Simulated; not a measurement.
# Rb4As: a trial structure relaxed

The task: take a trial cell of Rb4As to zero force and stress.

Method: DFT PBE, scalar-relativistic, plane waves, PAW.

1 further run of the same task is left out (it didn't finish).

**1. The structure to begin with**

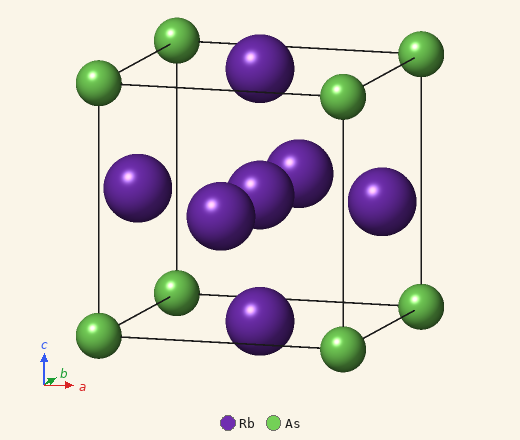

The starting structure, seen slightly off an axis (rubidium purple, arsenic green). Atoms on the faces are drawn again on the opposite ones.

As a file:

```cif
data_structure
_symmetry_space_group_name_H-M 'P 1'
_symmetry_Int_Tables_number 1
_cell_length_a 5.9037
_cell_length_b 5.9037
_cell_length_c 5.9037
_cell_angle_alpha 90.000
_cell_angle_beta 90.000
_cell_angle_gamma 90.000
_cell_volume 205.77
loop_
_atom_site_label
_atom_site_type_symbol
_atom_site_fract_x
_atom_site_fract_y
_atom_site_fract_z
_atom_site_occupancy
Rb1 Rb 0.50000 0.50000 0.50000 1
Rb2 Rb 0.00000 0.50000 0.50000 1
Rb3 Rb 0.50000 0.00000 0.50000 1
Rb4 Rb 0.50000 0.50000 0.00000 1
As1 As 0.00000 0.00000 0.00000 1
```

Recipe of the guess: random cell by space group and Wyckoff sites (Pm-3m, No. 221). The dimensions are guesses.

**2. A first look at the guess**

Contents of input.yaml:

```yaml
crystal:
  lattice:
    - [5.90371664, 0.0, 0.0]
    - [0.0, 5.90371664, 0.0]
    - [0.0, 0.0, 5.90371664]
  atoms:
    - { symbol: Rb, position: [0.5, 0.5, 0.5] }
    - { symbol: Rb, position: [0.0, 0.5, 0.5] }
    - { symbol: Rb, position: [0.5, 0.0, 0.5] }
    - { symbol: Rb, position: [0.5, 0.5, 0.0] }
    - { symbol: As, position: [0.0, 0.0, 0.0] }
basis:
  ecutwfc: 420
kpoints:
  mp_grid: { grid: [4, 4, 4] }
hamiltonian:
  xc: pbe
scf:
  occupations: { method: gaussian, width: 0.1 }
  lower_state_search: "off"
output:
  forces: true
  stress: true
  eigenvalues: true
```

Launch:

```
$ dft run input.yaml --threads 1 --pin off --max-ram 2048MiB --backend cpu --events-out ev --progress --plain --runs-dir out
```

What it wrote, shortened:

```text
Warning: RAYON_NUM_THREADS=1 ignored (pool sized by the plan → 1); use --threads N
[...]
Pseudopotentials: kind: paw
Pseudopotential: Rb, paw, valence charge 9, recommended cutoff 420 eV (normal), Rb.paw
Pseudopotential: As, paw, valence charge 15, recommended cutoff 420 eV (normal), As.paw
Functional definition: PBE
[...]
Crystal: 5 atoms, lattice volume = 205.767 Å³
Basis set: ecut = 420 eV, 3959 PW (Γ), exchange–correlation on 80×80×80 points (8 copies of the dense FFT grid, shifted against one another)
Bands: 31, of which v1, the nominal top of the filled ones, is band 26 counted from 1 (25 counted from 0)
Symmetry: 48 space group operations
Space group: Pm-3m (ITA 221), of the structure as read, at distance tolerance 5.9e-5 Å
[...]
SCF converged after 8 iterations
Free energy (F): -17920.925949 eV
[...]
E sigma→0 (E₀):  -17920.912164 eV
Entropy (-TS):   -0.027570 eV (-5.514 meV/atom)
Fermi energy:    6.226188 eV
[...]
--- Forces (eV/Å), atoms counted from 1 ---
  atom   1  Rb     0.00000000    -0.00000000     0.00000000
  atom   2  Rb     0.00000000     0.00000000     0.00000000
  atom   3  Rb    -0.00000000    -0.00000000    -0.00000000
  atom   4  Rb    -0.00000000     0.00000000    -0.00000000
  atom   5  As    -0.00000000    -0.00000000    -0.00000000
[...]
--- Stress (GPa, compression-positive) ---
        3.519464       0.000000       0.000000
        0.000000       3.519464       0.000000
        0.000000      -0.000000       3.519464
  P = ⅓ Tr σ = 3.5195 GPa (35.195 kbar)
--- Band table (eV; the first three rows and the last of 10) ---
[...]
```

It took 4 s on 1 thread of Arm Neoverse V2, shared host; peak memory 0.38 GiB.

The probe gives pressure 3.5 GPa, largest force 0.00 eV/Å, gap on this mesh none (metal). A cheap, loose relaxation comes first.

(Part 1 of 4 ends here.)
